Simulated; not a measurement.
**BP (F-43m) under biaxial strain in the (111) plane**

Aim: how do the optical modes of BP (F-43m) shift and split under this strain?

Program: an electronic-structure code. Level of theory: DFT LDA, scalar-relativistic, plane waves, PAW; PAW set soft_1. Results are calculated unless marked as measured.

### 1. The structure

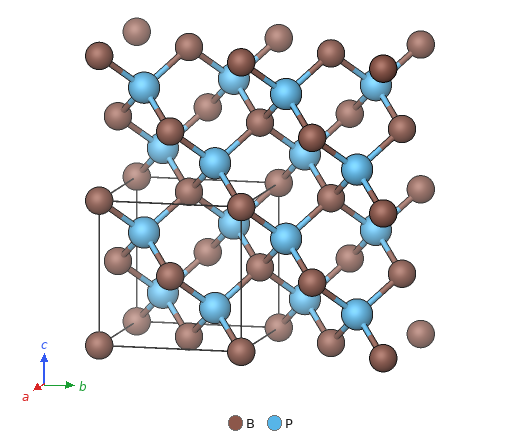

The starting structure, seen slightly off an axis (boron brown, phosphorus blue). 1×2×2 cells are drawn. This picture shows the conventional cell, with its axes. Bonds to atoms that aren't drawn are left out. Some periodic images of atoms are drawn too.

As a file:

```cif
data_structure
_symmetry_space_group_name_H-M 'F-43m'
_symmetry_Int_Tables_number 216
_cell_length_a 4.5380
_cell_length_b 4.5380
_cell_length_c 4.5380
_cell_angle_alpha 90.000
_cell_angle_beta 90.000
_cell_angle_gamma 90.000
_cell_volume 93.45
loop_
_atom_site_label
_atom_site_type_symbol
_atom_site_symmetry_multiplicity
_atom_site_Wyckoff_symbol
_atom_site_fract_x
_atom_site_fract_y
_atom_site_fract_z
_atom_site_occupancy
B1 B 4 a 0.00000 0.00000 0.00000 1
P1 P 4 c 0.25000 0.25000 0.25000 1
```

### 2. Relaxation

The cell and atoms are relaxed, since residual forces and stress would shift the frequencies.

input.yaml

```yaml
crystal:
  lattice:
    - [0.0, 2.269, 2.269]
    - [2.269, 0.0, 2.269]
    - [2.269, 2.269, 0.0]
  atoms:
    - { symbol: B, position: [0.0, 0.0, 0.0] }
    - { symbol: P, position: [0.75, 0.75, 0.75] }
kpoints:
  mp_grid: { grid: [10, 10, 10] }
hamiltonian:
  xc: lda
  pseudopotentials: { kind: paw, paw: { folder: soft_1 }, xc_functional: pbe }
scf:
  occupations: { method: gaussian, width: 0.02 }
output:
  forces: true
  stress: true
  eigenvalues: true
relax:
  adjacent_minimum: "off"
  f_tol: 0.005
  max_steps: 80
  cell: { stress_tol: 0.05 }
```

On the command line:

```sh
$ dft run input.yaml --threads 4 --pin off --max-ram 10240MiB --backend cpu --events-out ev --progress --plain --runs-dir out
```

Numbers of over 12 decimals in the logs are rounded to 6 here.

Log:

```text
Engine: dft, aarch64-unknown-linux-gnu
Pseudopotentials: kind: paw
Pseudopotential: B, paw, valence charge 3, recommended cutoff 420 eV (normal), soft_1/B.paw
Pseudopotential: P, paw, valence charge 5, recommended cutoff 420 eV (normal), soft_1/P.paw
Functional definition: SPW92
  exchange = slater_x
  correlation = pw_c
Crystal: 2 atoms, lattice volume = 23.363 Å³
Basis set: ecut = 420 eV, 459 PW (Γ)
Bands: 8, of which v1, the nominal top of the filled ones, is band 4 counted from 1 (3 counted from 0)
Symmetry: 24 space group operations
Space group: F-43m (ITA 216), of the structure as read, at distance tolerance 2.9e-5 Å
k-points: 47 of 1000 (time reversal used)
Non-local potential: B, projectors of the file, l = 0: 2, l = 1: 2, l = 2: 1
Non-local potential: P, projectors of the file, l = 0: 2, l = 1: 2, l = 2: 1
PAW form: soft (Blöchl's): semilocal exchange-correlation on the pseudo side does not see the compensation charge
PAW frozen core: B, regenerated for the run's functional, and the local potential with it (the file was generated under x = pbe(κ = 0.804, μ = 0.219515), c = pbe(β = 0.066725))
PAW frozen core: P, regenerated for the run's functional, and the local potential with it (the file was generated under x = pbe(κ = 0.804, μ = 0.219515), c = pbe(β = 0.066725))
PAW one-centre angular grid: B, 110 points (default); XC on 64 Gauss nodes
PAW one-centre angular grid: P, 110 points (default); XC on 64 Gauss nodes
Initial density: superposition of atomic densities (chi_scale 0.1, normalization cell, long waves kept (reshape's long-wave potential 0.00 eV rms))
Initial wavefunctions: pseudopotential atomic-orbital guess
Functional: x = slater, c = lda
SCF iter   1: F=—  HF=-877.401919 eV  |F-HF|=—  |Δ(HF+E_count)|=         —  Δρ=9.12e-2  dr2=2.19e0  ethr=3.10e-3  ⟨swp⟩=6.3  Hψ=3578  notcnv=0
preconditioner: auto → none  [insulator: Δε(μ)=1.983 eV  Ē_g=12.873 eV  σ=0.020 eV  W_gap=1.00  n_scr=0 (ndim 8)  ℏωp=21.7 eV  f_vac=0.000  D(μ)=0.00/eV (n_scr^D=0)  ε∞_Penn≈3.8]
SCF iter   2: F=—  HF=-876.680554 eV  |F-HF|=—  |Δ(HF+E_count)|=   7.21e-1  Δρ=2.93e-2  dr2=1.56e-1  ethr=3.10e-3  ⟨swp⟩=2.9  Hψ=1155  notcnv=0
SCF iter   3: F=—  HF=-876.630547 eV  |F-HF|=—  |Δ(HF+E_count)|=   5.00e-2  Δρ=1.12e-2  dr2=1.87e-2  ethr=1.95e-3  ⟨swp⟩=3.0  Hψ=752  notcnv=0
SCF iter   4: F=—  HF=-876.625106 eV  |F-HF|=—  |Δ(HF+E_count)|=   5.44e-3  Δρ=1.56e-3  dr2=2.72e-4  ethr=2.34e-4  ⟨swp⟩=3.0  Hψ=753  notcnv=0
SCF iter   5: F=—  HF=-876.625050 eV  |F-HF|=—  |Δ(HF+E_count)|=   5.59e-5  Δρ=6.20e-5  dr2=3.26e-7  ethr=3.40e-6  ⟨swp⟩=2.9  Hψ=608  notcnv=0
SCF iter   6: F=—  HF=-876.625050 eV  |F-HF|=—  |Δ(HF+E_count)|=   3.45e-7  Δρ=1.24e-5  dr2=1.66e-8  ethr=1.25e-9  ⟨swp⟩=7.0  Hψ=2233  notcnv=0
SCF iter   7: F=-876.625050 eV  HF=-876.625050 eV  |F-HF|=5.93e-11  |Δ(HF+E_count)|=   3.02e-9  Δρ=6.40e-7  dr2=1.02e-10  ethr=2.07e-10  ⟨swp⟩=2.2  Hψ=1242  notcnv=0
SCF 1 converged in 7 iterations: F = -876.625050 eV  dr2 = 1.02e-10
  greatest PAW one-centre occupation: 0.761 electrons in one spin orbital (limit 2), on the P atom at site 1 (counted from 0), in its partial waves of l = 0
relax step   1: F+E_penalty+E_count = -876.62505011 eV  Δ(F+E_penalty+E_count) = +0.000e0 eV  max|allowed force component| = 3.238e-16 eV/Å  Δτ_max = 0.0000 Å  P = -5.214 GPa  Ω = 23.363 Å³  (7 SCF iters, dr2 threshold 1.00e-7 eV, accepted)
Crystal: 2 atoms, lattice volume = 22.958 Å³
Initial density: handed on by an earlier stage of this run
Initial wavefunctions: those handed on with the density
iter 1 solved again at ethr=4.10e-5 eV; its pass at ethr=3.10e-3 eV (dr2=3.28e-3 eV) is discarded
SCF iter   1: F=—  HF=-876.636141 eV  |F-HF|=—  |Δ(HF+E_count)|=         —  Δρ=3.26e-3  dr2=3.27e-3  ethr=4.10e-5  ⟨swp⟩=2.0  Hψ=3748  notcnv=0
preconditioner: auto → none  [insulator: Δε(μ)=1.194 eV  Ē_g=12.836 eV  σ=0.020 eV  W_gap=1.00  n_scr=0 (ndim 8)  ℏωp=21.9 eV  f_vac=0.000  D(μ)=0.00/eV (n_scr^D=0)  ε∞_Penn≈3.9]
SCF iter   2: F=—  HF=-876.635013 eV  |F-HF|=—  |Δ(HF+E_count)|=   1.13e-3  Δρ=7.51e-4  dr2=1.54e-4  ethr=4.09e-5  ⟨swp⟩=3.1  Hψ=745  notcnv=0
SCF iter   3: F=—  HF=-876.634955 eV  |F-HF|=—  |Δ(HF+E_count)|=   5.73e-5  Δρ=2.35e-4  dr2=1.44e-5  ethr=1.93e-6  ⟨swp⟩=2.1  Hψ=567  notcnv=0
SCF iter   4: F=—  HF=-876.634950 eV  |F-HF|=—  |Δ(HF+E_count)|=   5.34e-6  Δρ=4.11e-5  dr2=2.07e-7  ethr=1.80e-7  ⟨swp⟩=2.0  Hψ=564  notcnv=0
SCF iter   5: F=-876.634950 eV  HF=-876.634950 eV  |F-HF|=1.84e-11  |Δ(HF+E_count)|=   4.06e-8  Δρ=1.41e-6  dr2=1.84e-10  ethr=2.50e-9  ⟨swp⟩=5.6  Hψ=1954  notcnv=0
SCF 2 converged in 5 iterations: F = -876.634950 eV  dr2 = 1.84e-10
  greatest PAW one-centre occupation: 0.762 electrons in one spin orbital (limit 2), on the P atom at site 1 (counted from 0), in its partial waves of l = 0
relax step   2: F+E_penalty+E_count = -876.63494984 eV  Δ(F+E_penalty+E_count) = -9.900e-3 eV  max|allowed force component| = 1.249e-16 eV/Å  Δτ_max = 0.0000 Å  P = -2.378 GPa  Ω = 22.958 Å³  energy of the carried Pulay correction = +2.401e-4 eV  (5 SCF iters, dr2 threshold 2.00e-7 eV, accepted)
Crystal: 2 atoms, lattice volume = 22.628 Å³
iter 1 solved again at ethr=2.84e-5 eV; its pass at ethr=3.10e-3 eV (dr2=2.27e-3 eV) is discarded
SCF iter   1: F=—  HF=-876.638341 eV  |F-HF|=—  |Δ(HF+E_count)|=         —  Δρ=2.75e-3  dr2=2.27e-3  ethr=2.84e-5  ⟨swp⟩=2.0  Hψ=3729  notcnv=0
preconditioner: auto → none  [insulator: Δε(μ)=1.173 eV  Ē_g=12.945 eV  σ=0.020 eV  W_gap=1.00  n_scr=0 (ndim 8)  ℏωp=22.1 eV  f_vac=0.000  D(μ)=0.00/eV (n_scr^D=0)  ε∞_Penn≈3.9]
SCF iter   2: F=—  HF=-876.637552 eV  |F-HF|=—  |Δ(HF+E_count)|=   7.90e-4  Δρ=6.22e-4  dr2=1.04e-4  ethr=2.84e-5  ⟨swp⟩=2.9  Hψ=734  notcnv=0
SCF iter   3: F=—  HF=-876.637514 eV  |F-HF|=—  |Δ(HF+E_count)|=   3.77e-5  Δρ=1.94e-4  dr2=9.56e-6  ethr=1.29e-6  ⟨swp⟩=2.0  Hψ=566  notcnv=0
SCF iter   4: F=-876.637510 eV  HF=-876.637510 eV  |F-HF|=3.47e-8  |Δ(HF+E_count)|=   3.54e-6  Δρ=3.44e-5  dr2=1.41e-7  ethr=2.50e-9  ⟨swp⟩=5.1  Hψ=2311  notcnv=0
SCF 3 converged in 4 iterations: F = -876.637510 eV  dr2 = 1.41e-7
  greatest PAW one-centre occupation: 0.763 electrons in one spin orbital (limit 2), on the P atom at site 1 (counted from 0), in its partial waves of l = 0
relax step   3: F+E_penalty+E_count = -876.63751043 eV  Δ(F+E_penalty+E_count) = -2.561e-3 eV  max|allowed force component| = 8.789e-17 eV/Å  Δτ_max = 0.0000 Å  P = +0.109 GPa  Ω = 22.628 Å³  energy of the carried Pulay correction = +4.381e-4 eV  (4 SCF iters, dr2 threshold 2.00e-7 eV, accepted)
[...]
relax step   4: F+E_penalty+E_count = -876.63750676 eV  Δ(F+E_penalty+E_count) = +3.673e-6 eV  max|allowed force component| = 6.939e-17 eV/Å  Δτ_max = 0.0000 Å  P = +0.001 GPa  Ω = 22.642 Å³  energy of the carried Pulay correction = +4.298e-4 eV  (3 SCF iters, dr2 threshold 2.95e-8 eV, accepted)
Initial wavefunctions: pseudopotential atomic-orbital guess (no wavefunctions were taken with the density)
iter 1 solved again at ethr=1.74e-6 eV; its pass at ethr=3.10e-3 eV (dr2=1.39e-4 eV) is discarded
SCF iter   1: F=—  HF=-876.637129 eV  |F-HF|=—  |Δ(HF+E_count)|=         —  Δρ=5.27e-5  dr2=8.27e-8  ethr=1.74e-6  ⟨swp⟩=2.4  Hψ=4622  notcnv=0
eigensolver tolerance schedule: the retry pair's looser diagonalisation over-reported the residual by 1684.27 of it (diagonalisation noise at 17.86 of the residual, at the tolerance the schedule requests for it); recorded, not acted on — ethr = c·dr2/N_el stays at c = 1.0e-1
preconditioner: auto → none  [insulator: Δε(μ)=1.150 eV  Ē_g=12.936 eV  σ=0.020 eV  W_gap=1.00  n_scr=0 (ndim 8)  ℏωp=22.1 eV  f_vac=0.000  D(μ)=0.00/eV (n_scr^D=0)  ε∞_Penn≈3.9]
SCF iter   2: F=—  HF=-876.637130 eV  |F-HF|=—  |Δ(HF+E_count)|=   7.90e-7  Δρ=2.62e-5  dr2=1.69e-8  ethr=1.03e-9  ⟨swp⟩=2.8  Hψ=621  notcnv=0
SCF iter   3: F=—  HF=-876.637130 eV  |F-HF|=—  |Δ(HF+E_count)|=   3.41e-8  Δρ=2.38e-6  dr2=2.66e-10  ethr=2.11e-10  ⟨swp⟩=1.9  Hψ=503  notcnv=0
SCF iter   4: F=—  HF=-876.637130 eV  |F-HF|=—  |Δ(HF+E_count)|=  2.61e-10  Δρ=4.61e-7  dr2=3.12e-11  ethr=1.00e-12  ⟨swp⟩=7.5  Hψ=2106  notcnv=0
SCF iter   5: F=-876.637130 eV  HF=-876.637130 eV  |F-HF|=2.27e-13  |Δ(HF+E_count)|=  5.57e-12  Δρ=1.06e-7  dr2=1.14e-12  ethr=1.00e-12  ⟨swp⟩=5.8  Hψ=1371  notcnv=0
SCF 5 converged in 5 iterations: F = -876.637130 eV  dr2 = 1.14e-12
relax step   5: F+E_penalty+E_count = -876.63713030 eV  Δ(F+E_penalty+E_count) = +3.765e-4 eV  max|allowed force component| = 9.714e-17 eV/Å  Δτ_max = 0.0000 Å  P = -0.026 GPa  Ω = 22.642 Å³  stress off target by 2.55e-2 GPa  SCF on the basis re-selected at this cell (its energy is not comparable with the rows above)  (5 SCF iters)
basis re-selected at this cell: Δ(F+E_penalty+E_count) = +3.765e-4 eV, ΔP = -0.027 GPa vs the last step (what re-selecting the basis moved, of the pressure what is left beyond the Pulay correction that the steps carried, after the strain that the cell walked since its last selection, with what the two solves' SCF thresholds leave and, on support functions, any second-order correction that the steps lacked; it is no m [...]
SCF converged after 5 iterations
Free energy (F): -876.637130 eV
Harris-Foulkes:  -876.637130 eV  (|F-HF|=2.27e-13)
Internal energy: -876.637130 eV  (E = F + TS)
E sigma→0 (E₀):  -876.637130 eV
Fermi energy:    10.038576 eV
--- Per-component energies (eV) ---
  E_band       = 23.045356
  E_kinetic    = 122.410788
  E_local      = -61.177035  (includes V_loc(G=0)·N_el)
  E_nonlocal   = 41.765026
  E_hartree    = 16.689529
  E_xc         = -106.570328
  E_vxc        = -102.018175  (∫ρ·V_xc dr)
  E_paw        = -601.427641  (= ΣΔE_a)
  E_vpaw       = -11.314315  (= ΣTr[D̂ρ^β])
  E_aug_tail   = 0.000009  (compensation charges beyond the density's cutoff)
  E_ewald      = -288.490665
  E_core_change = 0.163186  (= ΣΔE_core)
  E_smearing   = -0.000000  (= −TS)
  E_closure    = 0.000000  (closes the sum)
  Σ components = -876.637130   (vs F -876.637130, Δ=0.00e0)
--- Forces (eV/Å), atoms counted from 1 ---
  atom   1  B     -0.00000000    -0.00000000     0.00000000
  atom   2  P      0.00000000     0.00000000     0.00000000
  max |Σ_I F_I| component: 1.62e-16 eV/Å
--- Stress (GPa, compression-positive) ---
       -0.025509      -0.000000      -0.000000
       -0.000000      -0.025509       0.000000
       -0.000000       0.000000      -0.025509
  P = ⅓ Tr σ = -0.0255 GPa (-0.255 kbar)
--- Band table (eV; the first three rows and the last of 47) ---
  k-point 0: bands = ["-6.2095", "9.4637", "9.4637", "9.4637", "12.8891", "12.8891", "12.8891", "17.2871"]
  k-point 1: bands = ["-6.0250", "8.1507", "9.1628", "9.1628", "13.3048", "13.3048", "13.3419", "17.7647"]
  k-point 2: bands = ["-5.4780", "5.7737", "8.5939", "8.5939", "13.5914", "14.0282", "14.0282", "18.7873"]
  k-point 46: bands = ["-0.9458", "1.3224", "3.7537", "3.9121", "14.0019", "14.8545", "17.8330", "18.2268"]
--- Relaxed structure (4 steps of the walk, 4 accepted, 1 SCFs on fresh bases) ---
  F+E_penalty+E_count = -876.63713030 eV   max|allowed force component| = 9.714e-17 eV/Å   (the final SCF, on the basis selected at the relaxed cell)
  cell:  # Å, volume = 22.6422 Å³
    - [0, 2.245411, 2.245411]
    - [2.245411, 0, 2.245411]
    - [2.245411, 2.245411, 0]
  atoms:
    - { symbol: B, position: [0, 0, 0] }
    - { symbol: P, position: [0.75, 0.75, 0.75] }
```

The job ended after 3.3 s (4 threads of Arm Neoverse N1, shared host; peak memory 0.28 GiB; 12 s of CPU time).

Relaxation path:

| step | energy less that of the first step (eV) | largest force component (eV/Å) | pressure (GPa) | volume (Å³) |
| --- | --- | --- | --- | --- |
| 1 | 0.0000 | 0.0000 | -5.21 | 23.36 |
| 2 | -0.0099 | 0.0000 | -2.38 | 22.96 |
| 3 | -0.0125 | 0.0000 | 0.11 | 22.63 |
| 4 | -0.0125 | 0.0000 | 0.00 | 22.64 |
| 5* | -0.0121 | 0.0000 | -0.03 | 22.64 |

Relaxation steps marked * repeat the geometry before them on a plane-wave basis chosen anew for their cell, so energy and pressure can jump there.

Forces are held to the 24 operations that the run works with; a distortion that breaks them can't arise in this run.

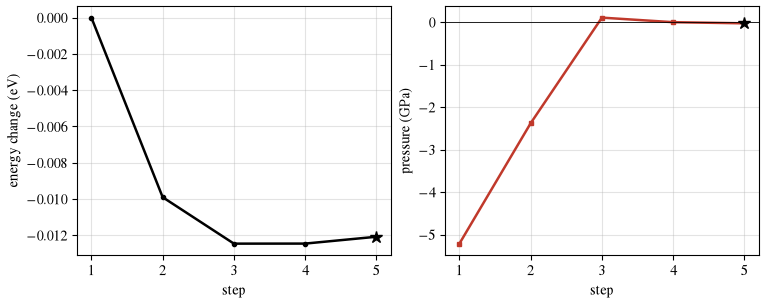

Energy and pressure along the relaxation. Stars mark steps on a basis chosen anew.

```csv
"conventional cell, symmetrised",before,after,change
a (Å),4.538,4.491,-1.0 %
b (Å),4.538,4.491,-1.0 %
c (Å),4.538,4.491,-1.0 %
volume (Å³/atom),11.68,11.32,-3.1 %
```

The relaxed structure:

```cif
data_structure
_symmetry_space_group_name_H-M 'P 1'
_symmetry_Int_Tables_number 1
_cell_length_a 3.1755
_cell_length_b 3.1755
_cell_length_c 3.1755
_cell_angle_alpha 60.000
_cell_angle_beta 60.000
_cell_angle_gamma 60.000
_cell_volume 22.64
loop_
_atom_site_label
_atom_site_type_symbol
_atom_site_fract_x
_atom_site_fract_y
_atom_site_fract_z
_atom_site_occupancy
B1 B 0.00000 0.00000 0.00000 1
P2 P 0.75000 0.75000 0.75000 1
```

This step gave:

- pressure: -0.02551 GPa
- gap on the k-mesh: 1.150 eV
- volume per atom: 11.32 Å³

In this step the volume went from 11.68 to 11.32 Å³/atom.

### 3. Tight relaxation

Phonons need small forces and stress, so the relaxation is finished with tight tolerances on 12×12×12 k points.

input.yaml

```yaml
crystal:
  lattice:
    - [0.0, 2.2454114928, 2.2454114928]
    - [2.2454114928, 0.0, 2.2454114928]
    - [2.2454114928, 2.2454114928, 0.0]
  atoms:
    - { symbol: B, position: [0.0, 0.0, 0.0] }
    - { symbol: P, position: [0.75, 0.75, 0.75] }
kpoints:
  mp_grid: { grid: [12, 12, 12] }
hamiltonian:
  xc: lda
  pseudopotentials: { kind: paw, paw: { folder: soft_1 }, xc_functional: pbe }
scf:
  occupations: { method: fixed }
output:
  forces: true
  stress: true
  eigenvalues: true
  write_density: true
  write_potential: true
  elf: true
  volumetric_format: npy
relax:
  adjacent_minimum: "off"
  f_tol: 0.001
  max_steps: 60
  cell: { stress_tol: 0.01 }
```

Log:

```text
[...]
Crystal: 2 atoms, lattice volume = 22.642 Å³
Basis set: ecut = 420 eV, 459 PW (Γ)
Bands: 8, of which v1, the nominal top of the filled ones, is band 4 counted from 1 (3 counted from 0)
Symmetry: 24 space group operations
[...]
k-points: 72 of 1728 (time reversal used)
[...]
0.000000       0.000000       0.000064
  P = ⅓ Tr σ = 0.0001 GPa (0.001 kbar)
--- Band table (eV; the first three rows and the last of 72) ---
[...]
--- Relaxed structure (3 steps of the walk, 3 accepted, 1 SCFs on fresh bases) ---
[...]
cell:  # Å, volume = 22.6385 Å³
    - [0, 2.245291, 2.245291]
    - [2.245291, 0, 2.245291]
    - [2.245291, 2.245291, 0]
  atoms:
    - { symbol: B, position: [0, 0, 0] }
    - { symbol: P, position: [0.75, 0.75, 0.75] }
[key lines of the parts left out:]
SCF converged after 5 iterations
Free energy (F): -876.637424 eV
Fermi energy:    9.465796 eV
```

The job ended after 3.5 s (4 threads; peak memory 0.29 GiB).

Little changed from the start: no atom moved by 0.005 Å and no cell edge by 0.1 %.

This step gave:

| Quantity | Value |
| --- | --- |
| pressure | 6.44e-5 GPa |
| gap on the k-mesh | 1.144 eV |

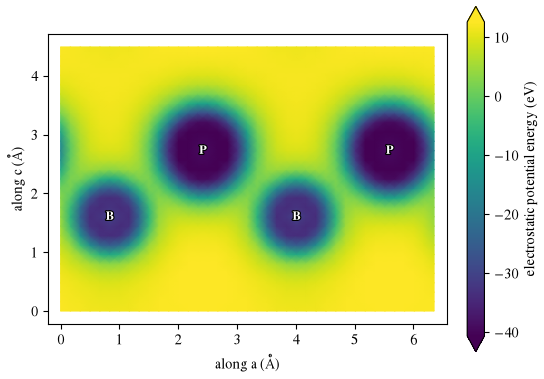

Electrostatic potential energy in the ac plane of a cell with a along [110], b along [-110] and c along [001] of the cube at fractional y = 0.000, with atoms of B and P within 0.2 Å of it. With pseudopotentials it is smooth inside the atoms' cores, unlike the true potential. The map starts off the cell's origin, so that atoms lie inside it.

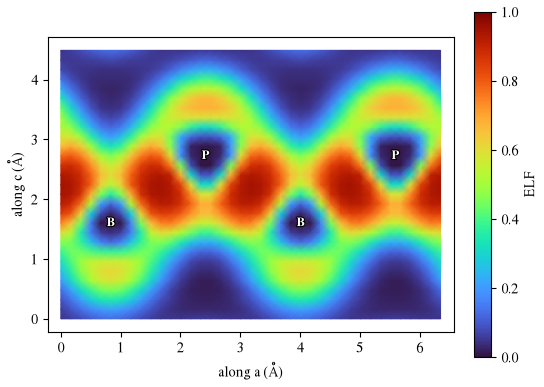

ELF in the ac plane of a cell with a along [110], b along [-110] and c along [001] of the cube at fractional y = 0.000, with atoms of B and P within 0.2 Å of it. It is the smooth field of the valence electrons, not physical close to the nuclei. The map starts off the cell's origin, so that atoms lie inside it.

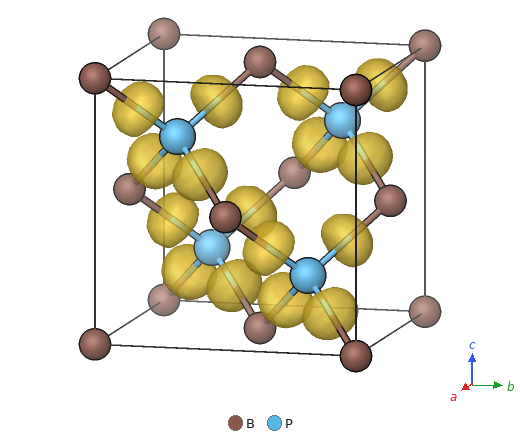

Surface of ELF = 0.85. Bonds to atoms that aren't drawn are left out.

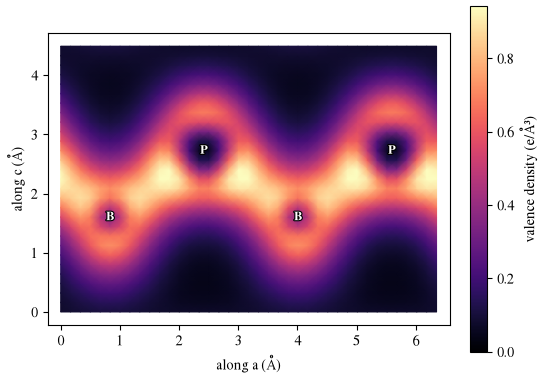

Valence density in the ac plane of a cell with a along [110], b along [-110] and c along [001] of the cube at fractional y = 0.000, with atoms of B and P within 0.2 Å of it. It is the smooth field of the valence electrons, not physical close to the nuclei. The map starts off the cell's origin, so that atoms lie inside it.

The forces vanish by symmetry and the pressure is 0.000 GPa, within the tolerances set. The cell now holds 11.32 Å³/atom.

(Part 1 of 3 ends here.)

[Logs are printed without paths, hosts, clocks, repeated set-up lines and the standing remarks that a program may print on its own settings, such as how far it seeks lower states.]

[Hosts, paths, dates, database ids (printed as entryN), source tags and the programs' standing remarks are cut or masked in the printed files.]
